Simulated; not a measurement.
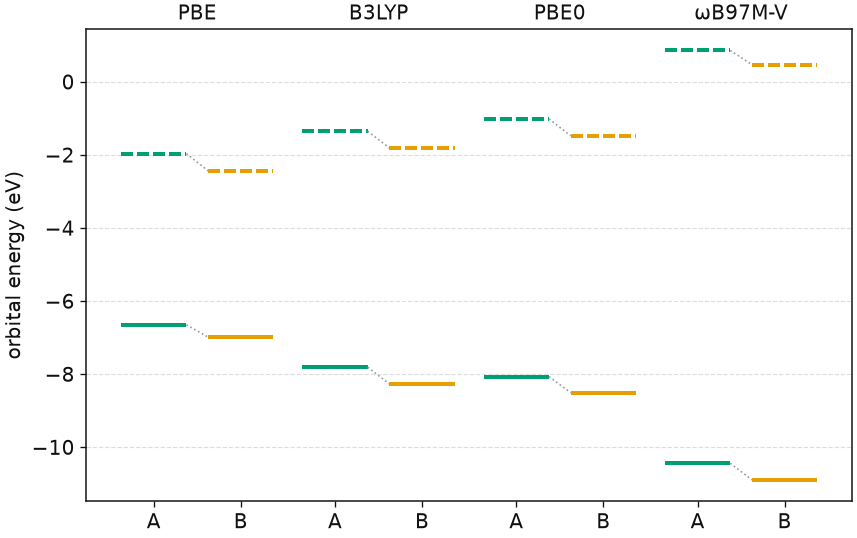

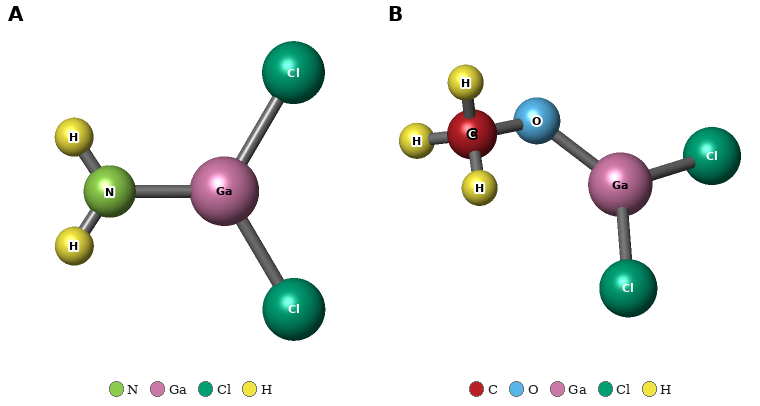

One change: A, GaNH₂Cl₂ (SMILES [NH2][Ga]([Cl])[Cl]), becomes B, CH₃Cl₂GaO (SMILES C[O][Ga]([Cl])[Cl]). NH₂ on Ga is replaced by CH₃O (bound through O). HOMO (solid) and LUMO (dashed) computed in def2-TZVPP at PBE0-D4/def2-TZVP geometries, both minima by their frequencies, gas phase. Empty levels above zero depend strongly on the basis.

### What does the change do to HOMO and LUMO?

PBE: the HOMO falls by 0.34 eV, the LUMO falls by 0.47 eV, and the separation goes from 4.69 to 4.55 eV. B3LYP: the HOMO falls by 0.46 eV, the LUMO falls by 0.46 eV, and the separation goes from 6.46 to 6.46 eV. PBE0: the HOMO falls by 0.44 eV, the LUMO falls by 0.46 eV, and the separation goes from 7.05 to 7.03 eV. ωB97M-V: the HOMO falls by 0.45 eV, the LUMO falls by 0.39 eV, and the separation goes from 11.30 to 11.36 eV.

### Do the functionals agree on the effect?

They agree on the direction for both levels; the HOMO shift lies between −0.46 and −0.34 eV and the LUMO shift between −0.47 and −0.39 eV, while the separations themselves differ by up to 6.8 eV between functionals.

Known limits of this run: one conformer of each flexible molecule.
